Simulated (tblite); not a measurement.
Geometry relaxation of CH2AlClO3

System: CH2AlClO3, multiplicity 3.
Method: GFN2-xTB geometry optimisation, gas phase (tblite 0.8.0).

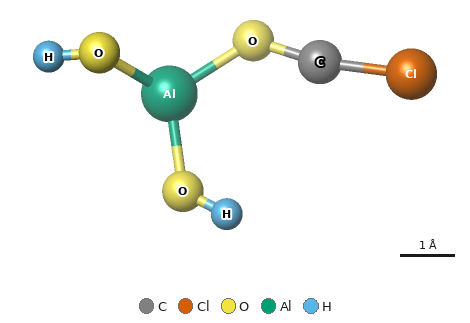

Fig. 1: The starting structure (ball-and-stick view, seen on its broad side). Sticks mark near contacts. Bond lengths as drawn: Al–O 1.84 to 1.89 Å, C–Cl 1.77 Å, C–O 1.39 Å and H–O 0.97 to 1.00 Å.

Input
```
{"job": {"kind": "relax", "xc": "GFN2-xTB", "basis": "xTB"}, "charge": 0, "multiplicity": 3}
C      0.259094    -0.305452    -1.196564
Cl    -0.246081    -1.625848    -2.264655
O      0.675178     0.880992    -0.613330
Al     0.657976     1.218551     1.246904
O     -0.546659     0.179052     2.229450
O      2.287694     1.554495     2.041137
H     -0.885644    -0.719569     1.965265
H      2.442618     2.191118     2.757564
```

The first line tells a small driver script what to run in tblite; the rest is the geometry in Å.

Run as:
```bash
OMP_NUM_THREADS=1 python <driver script> task.json out
```

What the program printed
```
step      E/eV     max force
  0    -568.69112    4.203
  1    -569.33427    2.929
  2    -569.94644    5.204
  3    -570.14896    2.586
  4    -570.25999    2.016
  5    -570.54270    1.814
  6    -570.65252    1.708
  7    -570.77307    1.385
  8    -570.85593    1.687
  9    -570.91245    1.370
 10    -570.95538    0.991
 11    -570.99471    0.899
 12    -571.06686    1.750
 13    -571.13076    2.064
 14    -571.19975    1.886
 15    -571.26013    0.411
 16    -571.27202    0.396
 17    -571.27854    0.289
 18    -571.29008    0.292
 19    -571.30174    0.292
 20    -571.31773    0.400
 21    -571.33554    0.463
 22    -571.35759    0.395
 23    -571.37528    0.379
 24    -571.37841    0.526
 25    -571.39175    0.343
 26    -571.39855    0.335
 27    -571.40950    0.341
 28    -571.42279    0.440
 29    -571.43571    0.740
 30    -571.44877    0.523
 31    -571.46102    0.653
 32    -571.46724    0.353
 33    -571.47451    0.476
 34    -571.47977    0.336
 35    -571.48788    0.226
 36    -571.49163    0.165
 37    -571.49586    0.100
 38    -571.49723    0.418
 39    -571.49576    0.362
 40    -571.50089    0.194
 41    -571.50282    0.233
 42    -571.50827    0.190
 43    -571.50963    0.079
 44    -571.51002    0.042
 45    -571.51014    0.046
 46    -571.51050    0.080
 47    -571.51116    0.111
 48    -571.51230    0.125
 49    -571.51348    0.104
 50    -571.51417    0.066
 51    -571.51448    0.087
 52    -571.51482    0.118
 53    -571.51538    0.118
 54    -571.51623    0.084
 55    -571.51707    0.087
 56    -571.51762    0.056
 57    -571.51786    0.057
 58    -571.51814    0.055
 59    -571.51876    0.056
 60    -571.51983    0.069
 61    -571.52094    0.081
 62    -571.52143    0.047
 63    -571.52159    0.036
 64    -571.52167    0.032
 65    -571.52186    0.045
 66    -571.52238    0.063
 67    -571.52299    0.076
 68    -571.52350    0.049
 69    -571.52372    0.022
 70    -571.52376    0.018
 71    -571.52378    0.016
 72    -571.52381    0.016
 73    -571.52384    0.023
 74    -571.52389    0.028
 75    -571.52396    0.035
 76    -571.52405    0.037
 77    -571.52415    0.023
 78    -571.52420    0.023
 79    -571.52423    0.011
 80    -571.52424    0.010
 81    -571.52425    0.011
 82    -571.52426    0.014
 83    -571.52429    0.022
 84    -571.52433    0.023
 85    -571.52436    0.017
 86    -571.52437    0.007
```

Trajectory as extended XYZ (Å, eV, eV/Å), 27 of the 30 frames kept, from step=0 to step=86
```
8
Properties=species:S:1:pos:R:3:forces:R:3 step=0 energy=-568.69112
C     0.2591   -0.3055   -1.1966    1.2640   0.9330   1.0710
Cl   -0.2461   -1.6258   -2.2647    0.5320   2.9260   1.5360
O     0.6752    0.8810   -0.6133   -1.6120  -3.5730  -1.5160
Al    0.6580    1.2186    1.2469    0.6620  -1.8030   1.6220
O    -0.5467    0.1791    2.2294    0.9840  -0.1120  -1.8800
O     2.2877    1.5545    2.0411   -2.3020   0.5180  -0.7010
H    -0.8856   -0.7196    1.9653    0.5780   1.7420   0.4840
H     2.4426    2.1911    2.7576   -0.1070  -0.6320  -0.6160
8
Properties=species:S:1:pos:R:3:forces:R:3 step=3 energy=-570.14896
C     0.3326   -0.3589   -1.1780    1.8850   0.7360   1.6100
Cl   -0.2283   -1.4422   -2.1732   -1.1700  -0.4040  -1.0490
O     0.6022    0.7642   -0.6579   -0.3630  -0.2320   0.1150
Al    0.6895    1.1169    1.3497   -0.0900  -0.1560  -0.5390
O    -0.4712    0.1958    2.1165    0.3450   0.3310  -0.1380
O     2.1482    1.5920    2.0026   -0.3210   0.3160  -0.1200
H    -0.8658   -0.6426    1.9915   -0.4890  -0.5360   0.1410
H     2.4370    2.1481    2.7145    0.2040  -0.0560  -0.0210
8
Properties=species:S:1:pos:R:3:forces:R:3 step=6 energy=-570.65252
C     0.5521   -0.4264   -1.0575   -0.0790   0.3590  -0.2620
Cl   -0.3484   -1.3774   -2.2272    0.3890   1.2790   1.0630
O     0.5586    0.7823   -0.6206    0.1740  -1.4710  -0.2020
Al    0.6922    1.0796    1.3026   -0.1300   0.0020  -0.8950
O    -0.4411    0.1831    2.0686   -0.4160  -0.6920   0.2230
O     2.0722    1.6516    1.9808   -0.0870   0.2360  -0.3030
H    -0.9027   -0.6443    2.0248   -0.1330   0.1420   0.1640
H     2.4614    2.1248    2.6942    0.2820   0.1460   0.2110
8
Properties=species:S:1:pos:R:3:forces:R:3 step=9 energy=-570.91245
C     0.6534   -0.4686   -1.0457   -0.1420  -0.8780  -0.7130
Cl   -0.3695   -1.2215   -2.1487   -0.1110   0.0140   0.1060
O     0.5619    0.6930   -0.6037    0.7730   0.9400   0.6280
Al    0.6809    1.0491    1.2284   -0.1570   0.0690   0.2620
O    -0.4362    0.1411    2.0494    0.0960  -0.1570  -0.0240
O     2.0118    1.7230    1.9488   -0.1340   0.2370  -0.1230
H    -0.9480   -0.6501    2.0597   -0.2410  -0.1030   0.1490
H     2.4899    2.1073    2.6775   -0.0840  -0.1220  -0.2850
8
Properties=species:S:1:pos:R:3:forces:R:3 step=12 energy=-571.06686
C     0.7165   -0.5082   -1.0875    0.0420   1.5970   0.7150
Cl   -0.4198   -1.1282   -2.0977   -0.3490  -0.1890  -0.2820
O     0.6996    0.6753   -0.5306    0.6180  -1.3010  -0.6240
Al    0.6507    1.0325    1.2151   -0.0120  -0.2450   0.4280
O    -0.4257    0.0754    2.0379   -0.0270  -0.1150   0.0040
O     1.9426    1.8082    1.8958   -0.0450   0.1810   0.0150
H    -1.0161   -0.6622    2.1097   -0.0050   0.1420   0.0710
H     2.4965    2.0807    2.6230   -0.2230  -0.0710  -0.3280
8
Properties=species:S:1:pos:R:3:forces:R:3 step=18 energy=-571.29008
C     0.8273   -0.5051   -1.1415   -0.0410  -0.0190  -0.0050
Cl   -0.5383   -0.9089   -2.0022   -0.1190  -0.0150  -0.1960
O     1.0293    0.5245   -0.4585    0.0910  -0.0140   0.0680
Al    0.6298    0.9569    1.2614    0.1540  -0.1840   0.1670
O    -0.4311   -0.0757    2.0023   -0.1790  -0.0150  -0.0950
O     1.7924    2.0061    1.8105   -0.0380  -0.0820   0.1090
H    -1.1445   -0.6611    2.2286    0.1820   0.1380   0.0280
H     2.4794    2.0368    2.4651   -0.0510   0.1910  -0.0760
8
Properties=species:S:1:pos:R:3:forces:R:3 step=21 energy=-571.33554
C     0.8565   -0.5419   -1.1836   -0.1020   0.3730   0.2560
Cl   -0.5825   -0.7624   -1.9900   -0.0980  -0.0980  -0.2360
O     1.1352    0.4212   -0.4252    0.1060  -0.2440   0.1760
Al    0.7103    0.8488    1.3125   -0.0790  -0.1980  -0.1560
O    -0.4809   -0.1174    1.9444    0.2170   0.1770  -0.1490
O     1.7088    2.0806    1.8228   -0.2810  -0.2720  -0.0900
H    -1.1732   -0.6509    2.3051   -0.0060   0.0120   0.0590
H     2.4699    2.0956    2.3798    0.2420   0.2490   0.1410
8
Properties=species:S:1:pos:R:3:forces:R:3 step=24 energy=-571.37841
C     0.7975   -0.5408   -1.1801    0.0570  -0.3390  -0.2560
Cl   -0.5899   -0.7504   -2.0758   -0.1220   0.0990  -0.0550
O     1.1228    0.3780   -0.4003    0.1700   0.2110   0.3150
Al    0.7994    0.7479    1.3445   -0.3450  -0.0910  -0.2960
O    -0.5170   -0.0785    1.8856    0.3130   0.0560  -0.1340
O     1.6837    2.0174    1.8893    0.3830   0.0880   0.2350
H    -1.1295   -0.6246    2.3365   -0.3890  -0.2250   0.2740
H     2.4772    2.2244    2.3660   -0.0680   0.2010  -0.0820
8
Properties=species:S:1:pos:R:3:forces:R:3 step=27 energy=-571.40950
C     0.8138   -0.5477   -1.1941    0.0710  -0.0130   0.0520
Cl   -0.6005   -0.7071   -2.0619    0.0140   0.1100  -0.0090
O     1.1620    0.3472   -0.3781   -0.0050  -0.1240  -0.2150
Al    0.7801    0.7500    1.3163   -0.1960   0.1040   0.2590
O    -0.5143   -0.1106    1.8874    0.0710  -0.1050   0.0320
O     1.6817    2.0184    1.8903   -0.0280  -0.2960  -0.0170
H    -1.1566   -0.6267    2.3591    0.0890   0.1570  -0.0500
H     2.4781    2.2498    2.3468   -0.0160   0.1660  -0.0510
8
Properties=species:S:1:pos:R:3:forces:R:3 step=30 energy=-571.44877
C     0.8189   -0.5677   -1.2153   -0.0240  -0.2240   0.0360
Cl   -0.6064   -0.6254   -2.0756   -0.0200   0.0820  -0.0960
O     1.1986    0.2737   -0.3696    0.0520   0.2610   0.0340
Al    0.7530    0.7438    1.3140    0.0460  -0.1350   0.1120
O    -0.5102   -0.1547    1.8827   -0.1750  -0.1420   0.1020
O     1.6975    1.9427    1.9294    0.3970   0.1250   0.1800
H    -1.1742   -0.6056    2.3931    0.1550   0.1610  -0.1000
H     2.4668    2.3665    2.3070   -0.4310  -0.1270  -0.2670
8
Properties=species:S:1:pos:R:3:forces:R:3 step=33 energy=-571.47451
C     0.8031   -0.6006   -1.2208   -0.1310   0.1130   0.1600
Cl   -0.6114   -0.5456   -2.1224    0.1830   0.0420   0.0510
O     1.2162    0.2217   -0.3679   -0.0460   0.0260   0.0480
Al    0.7965    0.6752    1.3617    0.1680   0.0140  -0.2590
O    -0.5320   -0.1680    1.8548   -0.0130  -0.1000   0.0710
O     1.7139    1.8934    1.9827    0.2890   0.1300   0.0770
H    -1.1655   -0.5761    2.4258   -0.0870   0.0170   0.0420
H     2.4233    2.4733    2.2519   -0.3640  -0.2410  -0.1900
8
Properties=species:S:1:pos:R:3:forces:R:3 step=36 energy=-571.49163
C     0.7832   -0.6060   -1.1980   -0.0450   0.0150   0.0340
Cl   -0.5920   -0.5250   -2.1451    0.0720   0.0490   0.0110
O     1.2092    0.2276   -0.3623    0.0160   0.0260   0.0060
Al    0.8032    0.6699    1.3444   -0.0490  -0.0600   0.0840
O    -0.5223   -0.1810    1.8620    0.0090  -0.0560   0.0860
O     1.7524    1.8438    1.9993   -0.0360  -0.0180  -0.0690
H    -1.1755   -0.5647    2.4353    0.0940   0.1070  -0.0830
H     2.3860    2.5087    2.2302   -0.0610  -0.0630  -0.0670
8
Properties=species:S:1:pos:R:3:forces:R:3 step=39 energy=-571.49576
C     0.7707   -0.6262   -1.1711   -0.1470   0.1130  -0.1710
Cl   -0.5697   -0.4133   -2.1635    0.1720  -0.0250   0.1010
O     1.2476    0.1912   -0.3503   -0.0460  -0.0800   0.1670
Al    0.8229    0.6118    1.3669    0.0580   0.0390  -0.0300
O    -0.5123   -0.2311    1.8671   -0.0950  -0.0540   0.1670
O     1.7685    1.7960    2.0104    0.0750   0.2610  -0.0400
H    -1.1933   -0.5238    2.4636    0.1460   0.0650  -0.1400
H     2.3097    2.5687    2.1427   -0.1630  -0.3180  -0.0540
8
Properties=species:S:1:pos:R:3:forces:R:3 step=42 energy=-571.50827
C     0.7858   -0.6154   -1.1847    0.0620   0.0620   0.0440
Cl   -0.5657   -0.3673   -2.1300    0.0080   0.0120  -0.0320
O     1.2749    0.1564   -0.3215   -0.0760  -0.0680  -0.0260
Al    0.8251    0.5905    1.3658    0.0200   0.0530   0.0610
O    -0.5079   -0.2527    1.8739   -0.0530  -0.0100   0.1170
O     1.7166    1.8309    1.9791   -0.1240  -0.1320  -0.0580
H    -1.2006   -0.5159    2.4686    0.1110   0.0410  -0.0950
H     2.3160    2.5470    2.1146    0.0520   0.0400  -0.0110
8
Properties=species:S:1:pos:R:3:forces:R:3 step=48 energy=-571.51230
C     0.7950   -0.6096   -1.1931   -0.0360   0.0070  -0.0370
Cl   -0.5378   -0.2980   -2.1542    0.0590  -0.0100   0.0110
O     1.2772    0.1202   -0.2930    0.0060   0.0160  -0.0240
Al    0.8322    0.5560    1.3883   -0.0370  -0.0640  -0.0580
O    -0.4921   -0.2757    1.9172    0.0050   0.0060  -0.0080
O     1.6929    1.8244    1.9665    0.0670   0.0970   0.0400
H    -1.2128   -0.4967    2.4862   -0.0790  -0.0460   0.0840
H     2.2895    2.5527    2.0478    0.0150  -0.0060  -0.0080
8
Properties=species:S:1:pos:R:3:forces:R:3 step=51 energy=-571.51448
C     0.7949   -0.6038   -1.2087    0.0050  -0.0120   0.0250
Cl   -0.5173   -0.2987   -2.1957    0.0210   0.0090  -0.0040
O     1.2565    0.1199   -0.2927    0.0140   0.0470  -0.0210
Al    0.8276    0.5550    1.3962   -0.0200  -0.0050   0.0100
O    -0.4891   -0.2704    1.9565   -0.0280   0.0050  -0.0050
O     1.7060    1.8184    1.9757   -0.0560  -0.0550  -0.0360
H    -1.2250   -0.5047    2.5036    0.0090  -0.0150   0.0380
H     2.2906    2.5576    2.0309    0.0540   0.0260  -0.0060
8
Properties=species:S:1:pos:R:3:forces:R:3 step=54 energy=-571.51623
C     0.8014   -0.5979   -1.2117    0.0390  -0.0180   0.0250
Cl   -0.5064   -0.3126   -2.2063   -0.0240   0.0150  -0.0430
O     1.2516    0.1373   -0.3002   -0.0110   0.0220   0.0460
Al    0.8139    0.5606    1.3943   -0.0020   0.0570   0.0530
O    -0.4987   -0.2630    1.9721   -0.0220   0.0010  -0.0090
O     1.7000    1.8249    1.9685   -0.0400  -0.0580  -0.0460
H    -1.2287   -0.5203    2.5194    0.0720   0.0170  -0.0100
H     2.3110    2.5443    2.0298   -0.0110  -0.0360  -0.0160
8
Properties=species:S:1:pos:R:3:forces:R:3 step=57 energy=-571.51786
C     0.8135   -0.5876   -1.2160   -0.0090   0.0190  -0.0060
Cl   -0.4789   -0.3019   -2.2371    0.0260   0.0000   0.0000
O     1.2387    0.1463   -0.2911   -0.0210  -0.0290   0.0180
Al    0.7997    0.5554    1.4041   -0.0200   0.0230  -0.0060
O    -0.4996   -0.2617    2.0104   -0.0260  -0.0190  -0.0410
O     1.6854    1.8258    1.9529    0.0420   0.0340   0.0150
H    -1.2341   -0.5289    2.5445    0.0290   0.0020   0.0310
H     2.3195    2.5261    1.9982   -0.0220  -0.0290  -0.0120
8
Properties=species:S:1:pos:R:3:forces:R:3 step=60 energy=-571.51983
C     0.8209   -0.5809   -1.2195   -0.0480   0.0390   0.0100
Cl   -0.4437   -0.2759   -2.2723    0.0490  -0.0130   0.0200
O     1.2195    0.1408   -0.2723    0.0190  -0.0340  -0.0570
Al    0.7826    0.5534    1.4154   -0.0150  -0.0120  -0.0520
O    -0.5094   -0.2678    2.0270   -0.0410  -0.0260  -0.0130
O     1.6828    1.8199    1.9440    0.0090   0.0250   0.0450
H    -1.2270   -0.5339    2.5830   -0.0060  -0.0090   0.0500
H     2.3186    2.5178    1.9604    0.0330   0.0300  -0.0020
8
Properties=species:S:1:pos:R:3:forces:R:3 step=63 energy=-571.52159
C     0.8217   -0.5749   -1.2192   -0.0100  -0.0140   0.0050
Cl   -0.4128   -0.2687   -2.3022    0.0040   0.0060  -0.0090
O     1.2067    0.1460   -0.2671    0.0110  -0.0070  -0.0220
Al    0.7602    0.5608    1.4190   -0.0050   0.0110  -0.0150
O    -0.5328   -0.2691    2.0293    0.0180   0.0100   0.0040
O     1.6872    1.8157    1.9413   -0.0140   0.0120   0.0270
H    -1.2142   -0.5473    2.6252    0.0150   0.0110   0.0080
H     2.3283    2.5110    1.9395   -0.0190  -0.0300   0.0020
8
Properties=species:S:1:pos:R:3:forces:R:3 step=66 energy=-571.52238
C     0.8176   -0.5801   -1.2181    0.0010  -0.0490  -0.0400
Cl   -0.4125   -0.2654   -2.3030   -0.0060   0.0100  -0.0150
O     1.2155    0.1429   -0.2741   -0.0110   0.0270   0.0560
Al    0.7575    0.5641    1.4113    0.0070   0.0180   0.0030
O    -0.5325   -0.2678    2.0271    0.0290   0.0150  -0.0120
O     1.6774    1.8191    1.9500   -0.0150  -0.0050   0.0040
H    -1.2074   -0.5449    2.6311    0.0180   0.0130   0.0010
H     2.3286    2.5053    1.9416   -0.0230  -0.0290   0.0020
8
Properties=species:S:1:pos:R:3:forces:R:3 step=69 energy=-571.52372
C     0.8135   -0.5857   -1.2233    0.0000  -0.0040  -0.0140
Cl   -0.3741   -0.2407   -2.3471    0.0090  -0.0020   0.0060
O     1.2008    0.1349   -0.2690   -0.0120   0.0090   0.0000
Al    0.7399    0.5694    1.4054   -0.0010  -0.0080   0.0030
O    -0.5355   -0.2622    2.0452   -0.0090  -0.0170   0.0070
O     1.6553    1.8191    1.9641    0.0050   0.0050  -0.0070
H    -1.1835   -0.5435    2.6761    0.0110   0.0180  -0.0030
H     2.3277    2.4821    1.9145   -0.0030  -0.0020   0.0080
8
Properties=species:S:1:pos:R:3:forces:R:3 step=75 energy=-571.52396
C     0.8152   -0.5827   -1.2284    0.0120  -0.0110  -0.0100
Cl   -0.3510   -0.2273   -2.3694   -0.0160  -0.0010  -0.0150
O     1.1907    0.1343   -0.2668    0.0030   0.0110   0.0230
Al    0.7313    0.5646    1.4085    0.0020   0.0020   0.0000
O    -0.5364   -0.2712    2.0600    0.0090   0.0040  -0.0090
O     1.6483    1.8174    1.9606   -0.0210  -0.0270  -0.0060
H    -1.1792   -0.5358    2.7027   -0.0010   0.0060   0.0090
H     2.3254    2.4740    1.8986    0.0130   0.0170   0.0080
8
Properties=species:S:1:pos:R:3:forces:R:3 step=78 energy=-571.52420
C     0.8157   -0.5816   -1.2328    0.0050  -0.0060  -0.0080
Cl   -0.3601   -0.2455   -2.3709    0.0000   0.0020   0.0050
O     1.1873    0.1412   -0.2734    0.0000   0.0050   0.0030
Al    0.7341    0.5661    1.4041   -0.0030  -0.0040  -0.0050
O    -0.5317   -0.2741    2.0541   -0.0190   0.0010   0.0140
O     1.6473    1.8177    1.9624   -0.0020  -0.0120  -0.0020
H    -1.1761   -0.5231    2.7023    0.0180   0.0050  -0.0090
H     2.3277    2.4727    1.9199    0.0010   0.0090   0.0020
8
Properties=species:S:1:pos:R:3:forces:R:3 step=81 energy=-571.52425
C     0.8155   -0.5824   -1.2326    0.0040   0.0070  -0.0010
Cl   -0.3600   -0.2471   -2.3713   -0.0010  -0.0010   0.0010
O     1.1860    0.1426   -0.2741    0.0030  -0.0060  -0.0050
Al    0.7328    0.5671    1.4028    0.0020  -0.0020  -0.0020
O    -0.5335   -0.2738    2.0513    0.0020   0.0090  -0.0010
O     1.6493    1.8155    1.9633    0.0030  -0.0010  -0.0040
H    -1.1732   -0.5221    2.7037   -0.0020  -0.0020   0.0070
H     2.3272    2.4736    1.9225   -0.0090  -0.0050   0.0030
8
Properties=species:S:1:pos:R:3:forces:R:3 step=84 energy=-571.52433
C     0.8178   -0.5818   -1.2376    0.0060   0.0030  -0.0010
Cl   -0.3541   -0.2409   -2.3779   -0.0070  -0.0010  -0.0050
O     1.1863    0.1396   -0.2756    0.0000  -0.0030   0.0080
Al    0.7306    0.5626    1.4010    0.0020   0.0000  -0.0010
O    -0.5361   -0.2741    2.0551    0.0160   0.0110  -0.0120
O     1.6466    1.8109    1.9623    0.0040   0.0030  -0.0040
H    -1.1678   -0.5156    2.7174   -0.0130  -0.0060   0.0120
H     2.3209    2.4726    1.9211   -0.0080  -0.0070   0.0020
8
Properties=species:S:1:pos:R:3:forces:R:3 step=86 energy=-571.52437
C     0.8205   -0.5804   -1.2409    0.0010  -0.0010  -0.0010
Cl   -0.3555   -0.2409   -2.3777   -0.0010   0.0000   0.0000
O     1.1873    0.1381   -0.2761   -0.0010   0.0010   0.0020
Al    0.7315    0.5601    1.4004    0.0000  -0.0010  -0.0010
O    -0.5363   -0.2726    2.0569    0.0050   0.0020  -0.0040
O     1.6460    1.8097    1.9603    0.0000   0.0000   0.0000
H    -1.1679   -0.5136    2.7197   -0.0050  -0.0020   0.0040
H     2.3186    2.4730    1.9232    0.0000   0.0000   0.0000
```

Key numbers

| quantity | value |
| --- | --- |
| outcome | converged |
| total energy | −571.5244 eV |
| hardware | 1 CPU thread, shared host |
| wall time | 1 s |
| peak memory | 0.17 GiB |

Hardware used: one thread of Arm Neoverse V1. The machine was shared with other jobs.
